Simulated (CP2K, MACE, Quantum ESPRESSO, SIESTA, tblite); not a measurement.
**In in place of Ga in random wurtzite alloy of AlN and GaN (72 atoms): do the methods agree on the site?**

At which of several sites of random wurtzite alloy of AlN and GaN (72 atoms) does In in place of Ga cost least, and do cheaper methods find the same site as plane waves?

Results are calculated, not measured.

### 1. Set-up

The cell holds 72 atoms (22 Ga, 36 N and 14 Al), with edges of 9.48, 9.48 and 10.21 Å. Recipe: wurtzite AlN, 3 x 3 x 2 conventional cells, 22 of 36 Al sites given to Ga at random (x = 0.611), lattice by Vegard's rule (a = 3.159 Å, c = 5.106 Å); not relaxed, displaced by a Gaussian of 0.02 Å. Then the atoms were relaxed with MACE MP-0b3 medium in the fixed cell.

### 2. The reference input

Quantum ESPRESSO 7.5: Kohn-Sham DFT, PBE, SSSP efficiency 1.3.0 pseudopotentials, plane waves. Its input, pw.in, for the unchanged cell:

```
&control
  calculation = 'scf'
  pseudo_dir = './pseudo'
  outdir = './tmp'
  disk_io = 'none'
  tprnfor = .true.
  tstress = .true.
/
&system
  ibrav = 0
  nat = 72
  ntyp = 3
  ecutwfc = 70
  ecutrho = 560
  nosym = .true.
  occupations = 'smearing'
  smearing = 'fd'
  degauss = 0.003675
/
&electrons
  conv_thr = 3.6e-07
  electron_maxstep = 100
  mixing_beta = 0.4
  mixing_mode = 'plain'
  diagonalization = 'david'
/
ATOMIC_SPECIES
Ga 69.723 Ga.upf
N 14.007 N.upf
Al 26.982 Al.upf
CELL_PARAMETERS angstrom
9.47730 0.00000 0.00000
-4.73865 8.20758 0.00000
0.00000 0.00000 10.21220
ATOMIC_POSITIONS crystal
Ga 0.00344 0.00290 0.00093
N 0.11753 0.22719 0.06333
Al 0.11326 0.22317 0.24886
N 0.00616 0.00457 0.30669
[... 66 atom lines left out ...]
Ga 0.77958 0.88885 0.74945
N 0.66879 0.66398 0.80905
K_POINTS gamma
```

```console
$ OMP_NUM_THREADS=1 mpirun -np 2 pw.x -in pw.in > output.txt
```

It took 11 min on 2 MPI ranks of Arm Neoverse V1, shared host; peak memory 3.1 GiB; 21 min of CPU time.

It converged with an r.m.s. force component of 0.054 eV/Å and a pressure of 4.8 GPa.

### 3. Programs and settings

The levels share the cells and solve them as single points, though not every level runs every cell. CPU time is summed over a level's finished runs, on a host shared with the other runs, so it is rough; the force column is the median over cells of the r.m.s. difference of force components from the reference.

| level | basis or training data | k-points | runs finished | CPU time | peak memory (GiB) | force difference (meV/Å) |
| --- | --- | --- | --- | --- | --- | --- |
| QE, PBE | plane waves, SSSP efficiency, 70/560 Ry | Γ | 4 of 4 | 90 min | 3.1 | reference |
| CP2K double zeta, PBE | DZVP-MOLOPT-SR, GTH-PBE potentials, 800 Ry | Γ | 3 of 3 | - | - | 56 |
| SIESTA DZP, PBE | DZP orbitals, shift 0.01 Ry, mesh 500 Ry | Γ | 3 of 3 | - | - | 58 |
| MACE MP-0b2 small | trained on PBE(+U) plane-wave data | - | 4 of 4 | - | - | 66 |
| MACE MP-0b3 medium | trained on PBE(+U) plane-wave data | - | 4 of 4 | - | - | 62 |

Runs without a converged result: tblite GFN1-xTB, 3 single points (refused). A level enters a table below only where it finished every cell that the table needs.

The reference's own r.m.s. force component runs from 54 to 66 meV/Å over these cells. MACE MP-0b3 medium relaxed the atoms, so in the cells that it relaxed its own forces are small, and its entry isn't an independent test there.

### 4. The sites

Each changed cell was relaxed with MACE MP-0b3 medium before the single points. Neighbours are the site's nearest atoms before the change.

```csv
site,nearest atoms,their mean distance (Å),atoms within 6 Å,largest move on relaxing (Å),longest force left in the reference (eV/Å)
Ga23,N4,1.95,84,0.15,0.19
Ga43,N4,1.95,83,0.15,0.28
Ga1,N4,1.95,82,0.16,0.27
```

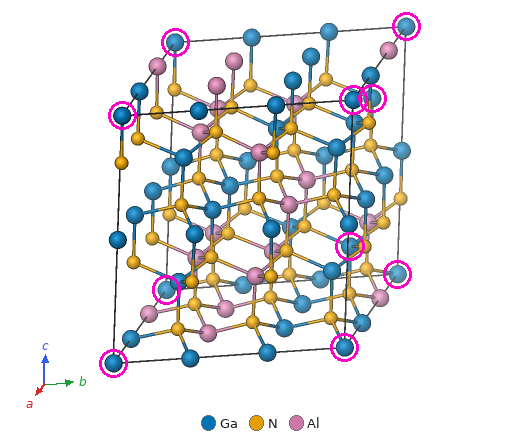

The unchanged cell with the tried sites ringed (gallium blue, nitrogen orange, aluminium pink). Bonds to atoms that aren't drawn are left out. Some periodic images of atoms are drawn too.

### 5. Site energies

All changed cells hold the same atoms, so within one level their energies compare with no chemical potential. Energies in eV, less that of Ga23, the reference's cheapest site; the last column is the largest deviation from the reference once each row's mean is taken off.

```csv
level,Ga23,Ga43,Ga1,cheapest,largest deviation
"QE, PBE",0.00,0.04,0.06,Ga23,-
"CP2K double zeta, PBE",0.00,0.04,0.07,Ga23,0.01
"SIESTA DZP, PBE",0.00,0.04,0.07,Ga23,0.00
MACE MP-0b2 small,0.00,0.05,0.04,Ga23,0.02
MACE MP-0b3 medium,0.00,0.06,0.01,Ga23,0.04
```

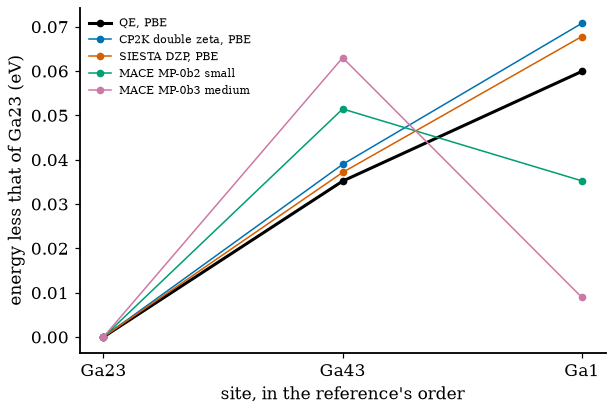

Site energies by level.

### 6. Outcome

In the reference the cheapest site is Ga23 (N4) and the dearest Ga1 (N4), 0.060 eV higher, a spread too small to rank at these residual forces. SIESTA DZP, PBE follows the reference most closely (0.00 eV at worst) and MACE MP-0b3 medium least (0.04 eV). The other programs at PBE deviate by 0.01 eV at most, the learned potentials by 0.02 to 0.04 eV.

The reference's gap of 2.72 eV in the unchanged cell becomes 2.66 eV (Ga23), 2.66 eV (Ga43) and 2.66 eV (Ga1).

**Limits.** The geometries are those of MACE MP-0b3 medium; forces of up to 0.28 eV/Å remain in the reference, so relaxing in DFT would lower the energies, by amounts that can differ from site to site. For MACE MP-0b3 medium alone these are relaxed energies. Defects interact with their periodic images. Only 3 of the 22 Ga sites are compared. Learned potentials don't solve for electrons, so the charge or spin state of a defect can't be set in them. The reference samples only Γ, in a cell whose shortest periodic width is 8 Å. The reference isn't exact: its cutoffs and mesh weren't converged further here. SIESTA's automatically made basis is far from complete, and its potentials were converted by us (checked for H, C, O, Si, Ge and Ca alone). The learned potentials mimic data converged in k, so the sampling error of the reference's coarse mesh counts against them here, while programs on the same mesh share it. Spin–orbit coupling is left out. Where levels are smeared, the DFT runs use Fermi–Dirac occupations at 580 K (0.05 eV), and energies are free energies.

[Logs are printed without paths, hosts, clocks, repeated set-up lines and the standing remarks that a program may print on its own settings, such as how far it seeks lower states.]

[Hosts, paths, dates, database ids (printed as entryN), source tags and the programs' standing remarks are cut or masked in the printed files.]
